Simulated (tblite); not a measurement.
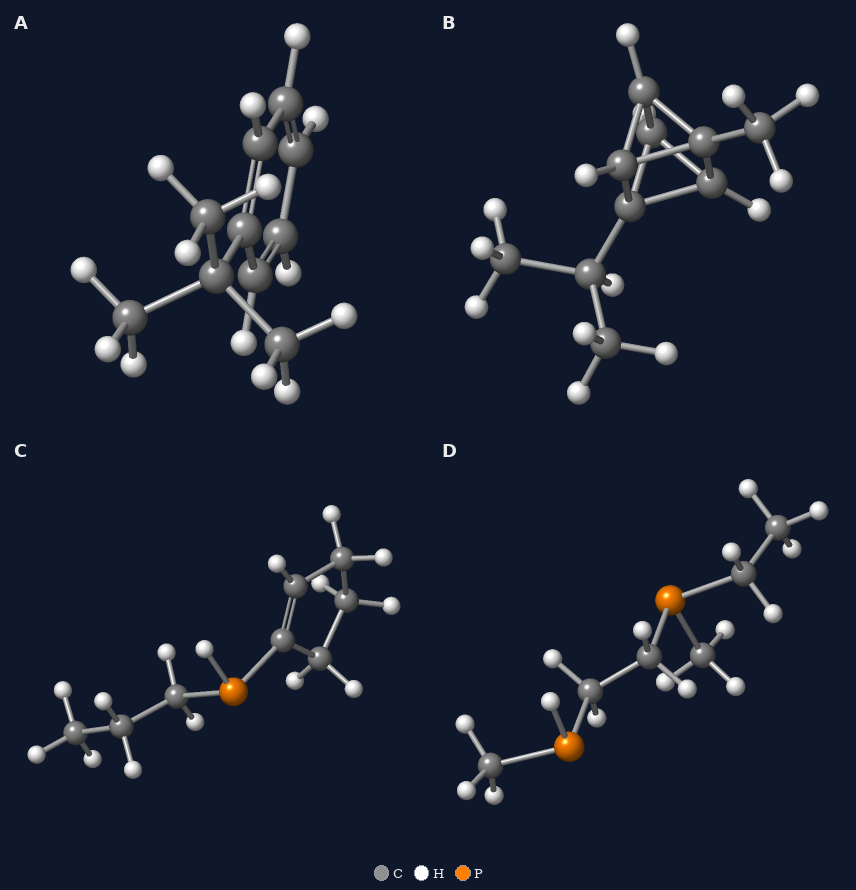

Figure made from data computed with tblite.

Question: Which panel belongs to which SMILES?
(1) CC(C)(C)c1ccccc1
(2) CCP(C)CCPC
(3) CCCPC1=CCCC1
(4) CC(C)[C@@]12[C@H]3[C@H]4[C@@H]1[C@@]4(C)[C@H]32

Answer: A is (1), B is (4), C is (3), D is (2).
